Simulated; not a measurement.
# Band edges and screening of III-V honeycomb layers

How do lattice constant, gap, band edges against the vacuum and out-of-plane screening change with the elements?

Set-up. Plane waves with PAW datasets (the program's set soft_2), PBE with D3(BJ) or D4 dispersion as listed, spin-polarised where a moment is listed. Cell and atoms are relaxed, then single points with 18 Å of vacuum and a dipole correction give the bands along the symmetry path and the vacuum levels; the slope of the dipole p over the fields up to 0.1 V/Å along the normal (atoms held, so electronic screening alone; stronger fields, where run, are left out of the fit) is quoted as p/(ε₀AE), the thickness of a perfect conductor with the same dipole.

The runs side by side:

```tsv
layer	upper / lower face	dispersion	moment (μB a cell)	a (Å)	gap (eV)	ionisation energy (eV)	affinity (eV)	work function (eV)	vacuum step (eV)	outer atoms apart (Å)	equivalent conductor (Å)
honeycomb BP	flat	D3	-	3.21	0.89	5.11	4.22	-	0.00	0.00	2.67
honeycomb GaN	flat	D3	-	3.21	2.18	5.29	3.11	-	0.00	0.00	2.58
honeycomb BAs	flat	D3	-	3.37	0.75	4.90	4.14	-	0.00	0.00	2.79
honeycomb GaP	Ga / P	D3	-	3.88	1.76	4.93	3.17	-	−0.81	0.40	3.05
honeycomb AlP	flat	D3	-	3.93	2.35	5.35	3.00	-	−0.01	0.00	3.05
honeycomb GaAs	Ga / As	D3	-	4.02	1.23	4.79	3.56	-	−0.78	0.59	3.24
honeycomb AlAs	Al / As	D3	-	4.04	1.80	4.78	2.98	-	−0.82	0.46	3.29
honeycomb InP	In / P	D3	-	4.20	1.14	4.64	3.50	-	−1.03	0.50	3.22
honeycomb InAs	In / As	D3	-	4.34	0.86	4.52	3.67	-	−0.96	0.67	3.40
honeycomb InSb	In / Sb	D3	-	4.65	0.76	4.42	3.66	-	−0.70	0.77	3.64
```

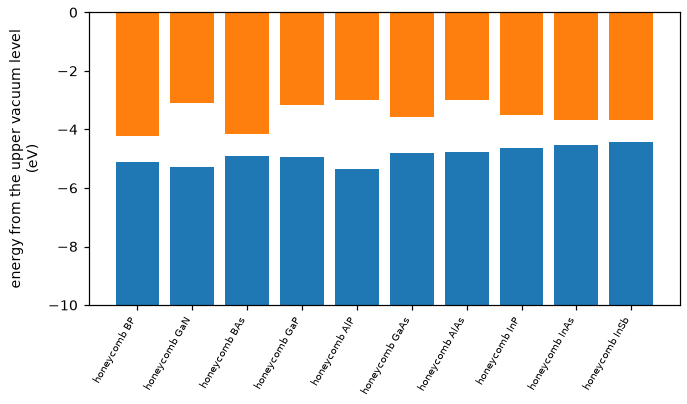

Valence bands (blue) and conduction bands (orange) against the vacuum level above the layer.

**Answer.** The rows are sorted by lattice constant, from 3.21 Å (honeycomb BP) to 4.65 Å (honeycomb InSb). All of the 10 layers have a gap over 0.05 eV, from 0.75 eV (honeycomb BAs) to 2.35 eV (honeycomb AlP). The equivalent conductor thickness less the distance between the outer atoms runs from +2.6 to +3.0 Å. The gap shows no steady trend with the lattice constant. Ionisation energies on the upper face run from 4.42 eV (honeycomb InSb) to 5.35 eV (honeycomb AlP). Layers without a mirror or inversion between their faces carry a dipole and a step between the vacuum levels, largest in honeycomb InP, 1.03 eV.

**Limits.** PBE gaps usually lie under quasiparticle gaps, and spin-orbit coupling and excitons are left out. The layers are built from prototypes, and no phonons were run to test their stability; OH-capped layers and open-shell layers run without spin are not listed. In the rows with elements from Sb on, spin-orbit coupling can change gaps by tenths of an eV. Edges and work functions are for the upper face; the vacuum step is the upper vacuum level less the lower. The table is a selection: not every member that was run is listed.

Measured cost of this study's runs, whether or not they are used above (PBE-D3(BJ), 2 atoms, cutoff 420 eV), on shared hosts:

| run | formula | k-mesh | hardware | runs | wall time |
| --- | --- | --- | --- | --- | --- |
| cell relaxation | BP; InAs; InSb | 12×12×1 | 2 threads of Arm Neoverse V1 | 3 | 9.5 to 50 s each |
| SCF, bands and DOS | BP; InAs; InSb | 12×12×1 to 18×18×1 | 2 threads of Arm Neoverse V1 | 3 | 5.2 to 14 s each |
| SCF and bands | BP; InAs; InSb | 12×12×1 to 18×18×1 | 2 threads of Arm Neoverse V1 | 6 | 5.6 to 14 s each |
| cell relaxation | various | 12×12×1 | 2 threads of Arm Neoverse V2 | 6 | 11 to 33 s each |
| SCF, bands and DOS | various | 12×12×1 to 18×18×1 | 2 threads of Arm Neoverse V2 | 6 | 5.3 to 8.6 s each |
| SCF and bands | various | 12×12×1 to 18×18×1 | 2 threads of Arm Neoverse V2 | 12 | 5.5 to 9.2 s each |
| cell relaxation | AlAs | 12×12×1 | 2 threads of Intel Xeon 6975P-C (Granite Rapids) | 1 | 18 s |
| SCF, bands and DOS | AlAs | 12×12×1 | 2 threads of Intel Xeon 6975P-C (Granite Rapids) | 1 | 4.9 s |
| SCF and bands | AlAs | 12×12×1 | 2 threads of Intel Xeon 6975P-C (Granite Rapids) | 2 | 3.9 to 4.2 s each |

[Logs are printed without paths, hosts, clocks, repeated set-up lines and the standing remarks that a program may print on its own settings, such as how far it seeks lower states.]
